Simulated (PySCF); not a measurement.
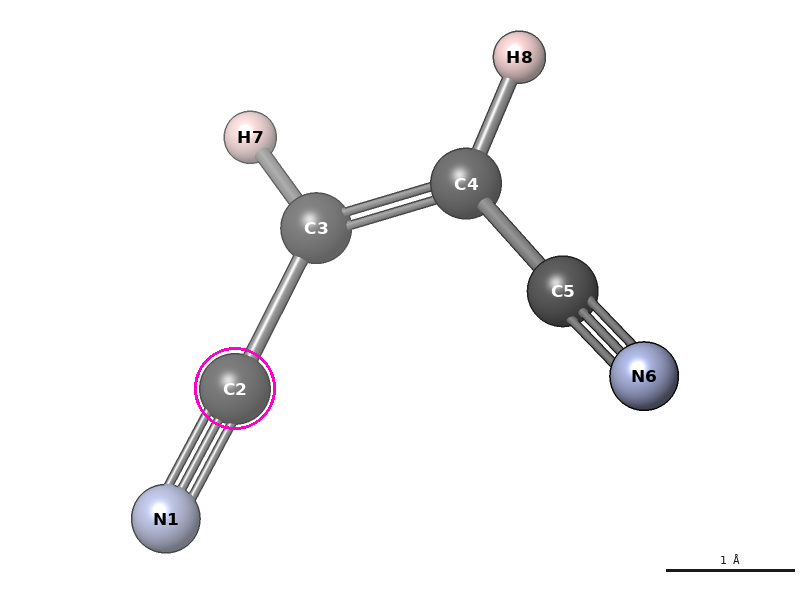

Orthographic view. Atoms fade into the background with distance from the viewer. The geometry was computed by an optimisation with PBE0-D3(BJ)/def2-SVP. No frequency run is at hand to confirm it as a minimum.

> Which atoms are bonded to the circled atom?

The circled atom is C2; it is bonded to N1, C3.

> Which atom is nearest the viewer?

N6, 1.6 Å in front of the mean position.

> Which atom is farthest from the viewer?

H7, 1.2 Å behind the mean position.

> What is the shortest path along bonds from the circled atom to C5?

C2–C3–C4–C5, 3 bonds; through space the two are 2.95 Å apart.

Cost: the PBE0-D3(BJ)/def2-SVP geometry optimisation behind this (8 atoms in its input) took 6.5 s of wall time on one thread of Intel Xeon at 2.3 GHz, with a peak memory of 0.39 GiB. The host was shared with other jobs.
